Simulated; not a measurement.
# Relaxation around C on the As site in GaAs

C on the As site in GaAs, a crystal with space group F4̄3m: neutral, in a supercell of 54 atoms whose total spin moment was set to 1 μB. The atoms were relaxed with r²SCAN.

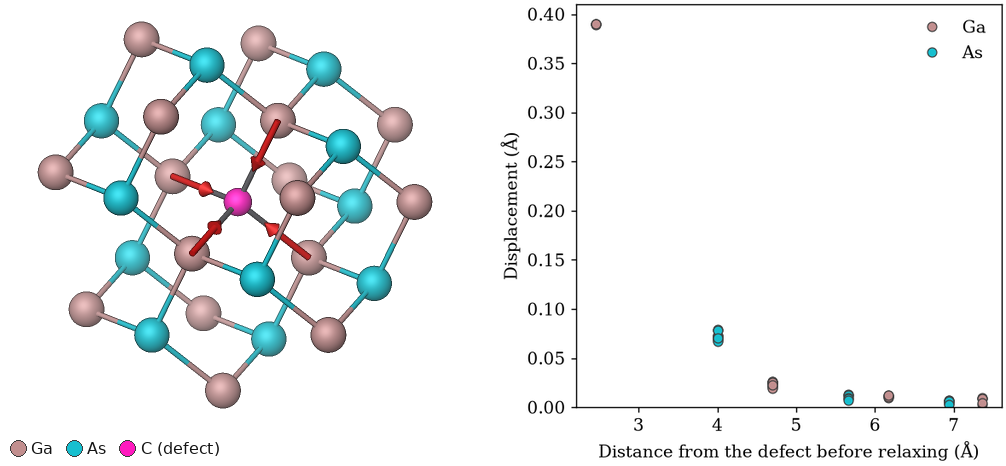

Left: the surroundings of the defect before relaxing, with arrows 4 times as long as the displacements. Right: how far each other atom moves.

The nearest neighbours of the C atom are four Ga. Their distance from it shrinks from 2.45 to 2.06 Å on average. The largest displacement of another atom is 0.39 Å; beyond 6.0 Å, half the shortest distance between a defect and its periodic image, no atom moves by more than 0.02 Å.

The run (relaxation of atoms, r2SCAN, spin-polarised, Ga27As26C, 54 atoms, k-mesh 2×2×2, cutoff 500 eV) took 48 s on 1 × NVIDIA H100 80GB HBM3 with 6 threads of AMD EPYC 7R13 (Zen 3), shared host.
